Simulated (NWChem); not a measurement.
**CH$_{5}$Si: energy and gradient calculation**

System: CH$_{5}$Si, multiplicity 2.
Method: MP2/STO-3G, UHF (NWChem 7.3.0).

The geometry comes from this level: PBE0-D4/def2-TZVP.

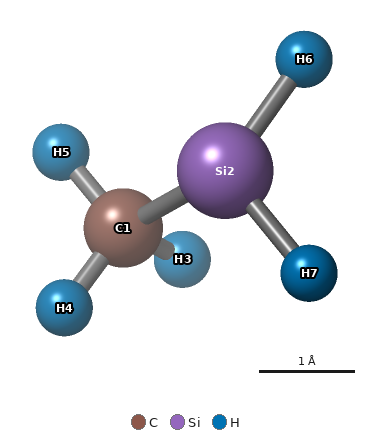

**Figure 1.** The input geometry (ball-and-stick view, seen at a tilt; atoms are numbered from 1 in the order of the input). Bond lengths as drawn: C–H 1.09 Å, C–Si 1.87 Å and H–Si 1.49 Å.

Input
```
start ch5si
memory 2200 mb
charge 0
geometry noautosym nocenter noautoz
 C     -0.122600    -0.803200     0.095200
 Si     0.176200     1.034800     0.314000
 H     -0.204800    -1.054900    -0.966600
 H      0.699200    -1.383300     0.519500
 H     -1.047100    -1.107700     0.589500
 H     -0.951500     1.846400    -0.225700
 H      1.450600     1.468000    -0.326000
end
basis spherical bse
 * library STO-3G
end
scf
 nopen 1
 uhf
 thresh 1e-08
 maxiter 80
 print low
end
mp2
 freeze core 6
 tight
end
task mp2 gradient
```

Command:
```bash
nwchem ch5si.nw > ch5si.out
```

The program's output
```
Northwest Computational Chemistry Package (NWChem) 7.3.0
             --------------------------------------------------------

           Job information
           ---------------

    nwchem branch   = 7.3.0
    use scalapack   = T
    input           = ch5si.nw
    prefix          = ch5si.
    data base       = ./ch5si.db
    status          = startup
    nproc           =        1

           Memory information
           ------------------

    heap     =     72089596 doubles =      550.0 Mbytes
    stack    =     72089601 doubles =      550.0 Mbytes
    global   =    144179200 doubles =     1100.0 Mbytes (distinct from heap & stack)
    total    =    288358397 doubles =     2200.0 Mbytes
    verify   = yes
    hardfail = no

           Directory information
           ---------------------

  0 permanent = .
  0 scratch   = .

                                NWChem Input Module
                                -------------------

 Scaling coordinates for geometry "geometry" by  1.889725989
 (inverse scale =  0.529177249)

                             Geometry "geometry" -> ""
                             -------------------------

 Output coordinates in angstroms (scale by  1.889725989 to convert to a.u.)

  No.       Tag          Charge          X              Y              Z
 ---- ---------------- ---------- -------------- -------------- --------------
    1 C                    6.0000    -0.12260000    -0.80320000     0.09520000
    2 Si                  14.0000     0.17620000     1.03480000     0.31400000
    3 H                    1.0000    -0.20480000    -1.05490000    -0.96660000
    4 H                    1.0000     0.69920000    -1.38330000     0.51950000
    5 H                    1.0000    -1.04710000    -1.10770000     0.58950000
    6 H                    1.0000    -0.95150000     1.84640000    -0.22570000
    7 H                    1.0000     1.45060000     1.46800000    -0.32600000

      Atomic Mass
      -----------

      C                 12.000000
      Si                27.976930
      H                  1.007825

 Effective nuclear repulsion energy (a.u.)      55.6830811507

            Nuclear Dipole moment (a.u.)
            ----------------------------
        X                 Y               Z
 ---------------- ---------------- ----------------
     3.1702043184    17.8323992912     8.6131820833

            XYZ format geometry
            -------------------
     7
 geometry
 C                    -0.12260000    -0.80320000     0.09520000
 Si                    0.17620000     1.03480000     0.31400000
 H                    -0.20480000    -1.05490000    -0.96660000
 H                     0.69920000    -1.38330000     0.51950000
 H                    -1.04710000    -1.10770000     0.58950000
 H                    -0.95150000     1.84640000    -0.22570000
 H                     1.45060000     1.46800000    -0.32600000

 ==============================================================================
                                internuclear distances
 ------------------------------------------------------------------------------
       center one      |      center two      | atomic units |  angstroms
 ------------------------------------------------------------------------------
    2 Si               |   1 C                |     3.54312  |     1.87494
    3 H                |   1 C                |     2.06796  |     1.09432
    4 H                |   1 C                |     2.06309  |     1.09174
    5 H                |   1 C                |     2.06297  |     1.09167
    6 H                |   2 Si               |     2.81669  |     1.49053
    7 H                |   2 Si               |     2.81649  |     1.49042
 ------------------------------------------------------------------------------
                         number of included internuclear distances:          6
 ==============================================================================

 ==============================================================================
                                 internuclear angles
 ------------------------------------------------------------------------------
        center 1       |       center 2       |       center 3       |  degrees
 ------------------------------------------------------------------------------
    2 Si               |   1 C                |   3 H                |   110.53
    2 Si               |   1 C                |   4 H                |   110.83
    2 Si               |   1 C                |   5 H                |   110.83
    3 H                |   1 C                |   4 H                |   108.15
    3 H                |   1 C                |   5 H                |   108.15
    4 H                |   1 C                |   5 H                |   108.26
    1 C                |   2 Si               |   6 H                |   111.77
    1 C                |   2 Si               |   7 H                |   111.78
    6 H                |   2 Si               |   7 H                |   109.46
 ------------------------------------------------------------------------------
                            number of included internuclear angles:          9
 ==============================================================================

 Summary of "ao basis" -> "" (spherical)
 ------------------------------------------------------------------------------
       Tag                 Description            Shells   Functions and Types
 ---------------- ------------------------------  ------  ---------------------
 *                           STO-3G                   on all atoms

                      Basis "ao basis" -> "ao basis" (spherical)
                      -----
  [basis functions not shown]

 Summary of "ao basis" -> "ao basis" (spherical)
 ------------------------------------------------------------------------------
       Tag                 Description            Shells   Functions and Types
 ---------------- ------------------------------  ------  ---------------------
 C                           STO-3G                  3        5   2s1p
 Si                          STO-3G                  5        9   3s2p
 H                           STO-3G                  1        1   1s

                                 NWChem SCF Module
                                 -----------------

  ao basis        = "ao basis"
  functions       =    19
  atoms           =     7
  alpha electrons =    13
  beta  electrons =    12
  charge          =   0.00
  wavefunction    = UHF
  input vectors   = atomic
  output vectors  = ./ch5si.movecs
  use symmetry    = F
  symmetry adapt  = F

 Forming initial guess at       0.0s

 Starting SCF solution at       0.0s

       Final UHF  results
       ------------------

         Total SCF energy =   -325.866551968601
      One electron energy =   -563.091741722580
      Two electron energy =    181.542108603262
 Nuclear repulsion energy =     55.683081150718

                       Sz =      0.5000
                 Sz(Sz+1) =      0.7500
                      S^2 =      0.7520

        Time for solution =      0.4s

                   NWChem MP2 Semi-direct Energy/Gradient Module
                   ---------------------------------------------

  Basis functions       =     19
  Molecular orbitals    =     19
  Frozen core           =      6
  Frozen virtuals       =      0
  Active alpha occupied =      7
  Active beta occupied  =      6
  Active alpha virtual  =      6
  Active beta virtual   =      7
  Use MO symmetry       = F
  Use skeleton AO sym   = F

  AO/Fock/Back tols     =   1.0D-11  1.0D-11  1.0D-11

 GA uses MA = F    GA memory limited = T

 Available:
  local mem=  1.26D+08
 global mem=  1.44D+08
 local disk=  0.00D+00
   1 passes of   7:        3145728                       3421                     65645.
   1 passes of   7: M    126155438           G      144177280           F     123009710.

 Semi-direct pass number   1 of   1  for UHF alpha       at        0.5s
 Done moints_semi at        0.5s
 Done maket at        0.5s
 Done pijab at        0.5s
 Done wijab at        0.5s
 Done lai at        0.5s
 Done nonsep at        0.6s
 Done multipass loop at        0.6s

 GA uses MA = F    GA memory limited = T

 Available:
  local mem=  1.26D+08
 global mem=  1.44D+08
 local disk=  0.00D+00
   1 passes of   6:        3145728                       3623                     59249.
   1 passes of   6: M    126155438           G      144177280           F     123009710.

 Semi-direct pass number   1 of   1  for UHF beta        at        0.6s
 Done moints_semi at        0.6s
 Done maket at        0.6s
 Done pijab at        0.6s
 Done wijab at        0.6s
 Done lai at        0.6s
 Done nonsep at        0.7s
 Done multipass loop at        0.7s

          -------------------------------------------
          SCF energy                -325.866551968601
          Correlation energy          -0.085286704486
          Singlet pairs                0.000000000000
          Triplet pairs                0.000000000000
          Total MP2 energy          -325.951838673087
          -------------------------------------------

          ---------------------------------------------------
                    Spin Component Scaled (SCS) MP2
          Same spin pairs                     -0.006210635993
          Same spin scaling factor             0.333333333333
          Opposite spin pairs                 -0.079076068494
          Opposite spin scaling fact.          1.200000000000
          SCS-MP2 correlation energy          -0.096961494190
          Total SCS-MP2 energy              -325.963513462791
          ---------------------------------------------------

 Start laifock at        0.7s
 Done laifock at        0.7s
                                NWChem CPHF Module
                                ------------------

    scftype = UHF
     nalpha =   13
      nbeta =   12
  variables =      162
  tolerance =   1.0D-06
  max. iter =  100

 SCF residual:    3.1619759537180636E-010

            ----- linear solve (tol: 1.0E-06 prod-acc: 8.9E-15) -----

               iter nbas    rnorm     rnorm-scal   ratio     time
               ---- ---- ----------- ----------- --------- -------
                  1    1  2.0910E-03  1.8381E-01    0.0000     0.7
                  2    2  5.8920E-04  5.1794E-02    0.2818     0.8
                  3    3  2.8709E-04  2.5237E-02    0.4873     0.8
                  4    4  1.1631E-04  1.0224E-02    0.4051     0.8
                  5    5  3.4086E-05  2.9963E-03    0.2931     0.8
                  6    6  9.3099E-06  8.1839E-04    0.2731     0.8
                  7    7  2.4820E-06  2.1818E-04    0.2666     0.9
                  8    8  6.4761E-07  5.6929E-05    0.2609     0.9
                  9    9  1.5690E-07  1.3793E-05    0.2423     0.9
                 10   10  4.7791E-08  4.2011E-06    0.3046     0.9
                 11   11  1.6559E-08  1.4556E-06    0.3465     0.9
                 12   12  4.2866E-09  3.7682E-07    0.2589     0.9

 CPHF converged to   3.8D-07 in   12 iters

 Start make_tot_dens at        0.9s
 Done make_tot_dens at        0.9s
                Dipole Moments (a.u.)
                --------------
         Nuclear       SCF       SCF+MP2
       ----------- ----------- -----------
 X       3.170204    0.014373    0.010735
 Y      17.832399    0.022449    0.004714
 Z       8.613182    0.257281    0.237190

 MP2 alpha    natural orbital occupation numbers

              1
    1    1.0000
    2    1.0000
    3    1.0000
    4    1.0000
    5    1.0000
    6    1.0000
    7    0.9992
    8    0.9958
    9    0.9953
   10    0.9938
   11    0.9936
   12    0.9932
   13    0.9919
   14    0.0080
   15    0.0063
   16    0.0062
   17    0.0059
   18    0.0057
   19    0.0053

 MP2 beta     natural orbital occupation numbers

              1
    1    1.0000
    2    1.0000
    3    1.0000
    4    1.0000
    5    1.0000
    6    1.0000
    7    0.9960
    8    0.9951
    9    0.9937
   10    0.9934
   11    0.9930
   12    0.9915
   13    0.0087
   14    0.0061
   15    0.0061
   16    0.0054
   17    0.0051
   18    0.0049
   19    0.0009

  MP2 natural orbitals output to ./ch5si.mp2nos

                         mp2 ENERGY GRADIENTS

    atom               coordinates                        gradient
                 x          y          z           x          y          z
   1 C      -0.231680  -1.517828   0.179902   -0.001438  -0.010156   0.005479
   2 Si      0.332970   1.955488   0.593374   -0.004128  -0.027312   0.002946
   3 H      -0.387016  -1.993472  -1.826609    0.001053   0.005282   0.005220
   4 H       1.321296  -2.614058   0.981713   -0.004378   0.005116  -0.002058
   5 H      -1.978732  -2.093249   1.113993    0.005612   0.003564  -0.002475
   6 H      -1.798074   3.489190  -0.426511   -0.018047   0.014860  -0.003742
   7 H       2.741237   2.774118  -0.616051    0.021327   0.008645  -0.005369

                 ----------------------------------------
                 |  Time  |  1-e(secs)   |  2-e(secs)   |
                 ----------------------------------------
                 |  CPU   |       0.00   |       0.07   |
                 ----------------------------------------
                 |  WALL  |       0.00   |       0.07   |
                 ----------------------------------------
 -----------------------
 Task  times  cpu:        1.0s     wall:        1.0s
 Total times  cpu:        1.0s     wall:        1.0s
```

Results in brief

```tsv
quantity	value
outcome	converged
total energy	−325.951839 hartree
SCF energy	−325.866552 hartree
correlation energy	−0.085287 hartree
basis functions	19
largest force	1.428 eV/Å
⟨S²⟩	0.752
hardware	1 thread of AMD EPYC (Zen 5), 16 GiB of memory available, shared host
wall time	1.6 s
peak memory	0.11 GiB
```
